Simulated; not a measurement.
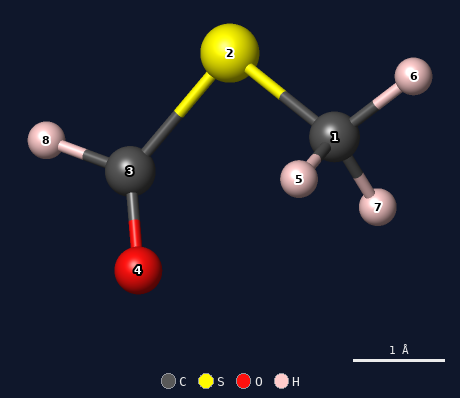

Starting structure of C$_{2}$H$_{4}$OS (coarse preliminary run). Style: ball-and-stick. Shown at a tilt.

The start comes from a force field.

The calculation used RKS PBE-D4/def2-SVP.

The input:
```yaml
crystal:
  periodic: [false, false, false]
  atoms:
    - {symbol: C, position_ang: [-0.458100, 1.013300, -0.150400]}
    - {symbol: S, position_ang: [0.475900, 0.196400, 1.082400]}
    - {symbol: C, position_ang: [0.633300, -1.349200, 0.266400]}
    - {symbol: O, position_ang: [0.261200, -1.584300, -0.823100]}
    - {symbol: H, position_ang: [0.041800, 1.118700, -1.124600]}
    - {symbol: H, position_ang: [-0.721300, 2.088100, 0.184500]}
    - {symbol: H, position_ang: [-1.429300, 0.543400, -0.321700]}
    - {symbol: H, position_ang: [1.288800, -2.083600, 0.830800]}
basis:
  gaussian: {orbitals: def2-SVP}
hamiltonian: {xc: pbe, dispersion: d4}
relax: {f_tol: 0.03, max_steps: 200}
```

What does the optimiser find from here?

The largest move after the best rigid fit is that of C1, 0.077 Å. By element the largest moves are C 0.077 Å, H 0.073 Å, O 0.064 Å, S 0.035 Å. Among the contacts that change: C1–S2 1.749 → 1.819 Å, C1–H6 1.156 → 1.105 Å, C3–O4 1.175 → 1.213 Å, S2–C3 1.755 → 1.780 Å. Among the angles between lasting bonds that change: H6–C1–H7 104.1° → 110.1°, S2–C1–H5 115.2° → 109.9°, H5–C1–H6 105.7° → 110.3°. After 5 accepted moves (6 points after the start) the energy has fallen by 0.235 eV. The largest force component goes from 3.4 to 0.0072 eV/Å. The line search rejected the trial step at point 1 of the run, counted from 0.

The structure at the end:

```xyz
8

C    -0.5135    1.0648   -0.1646
S     0.4503    0.1807    1.0995
C     0.6934   -1.3588    0.2392
O     0.2839   -1.6178   -0.8728
H     0.0388    1.0714   -1.1232
H    -0.6560    2.0977    0.2027
H    -1.4948    0.5753   -0.3121
H     1.2901   -2.0705    0.8756
```

After the run, drawn alike:

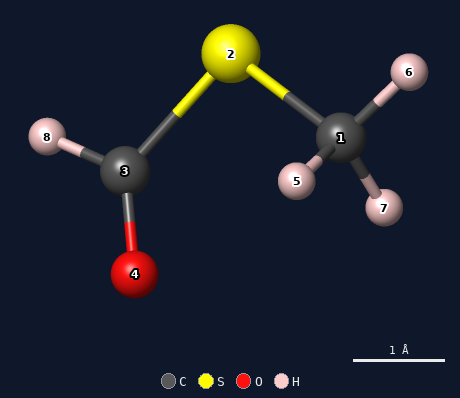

Cost: a run of the calculation behind this (8 atoms in its input) took 9 s of wall time on 2 threads of Arm Neoverse V1. The command was `dft run in.yaml --threads 2 --pin off --events-out ev --progress --plain --max-ram 4352MiB`. The host was shared, so the time is rough. The program was a development build.
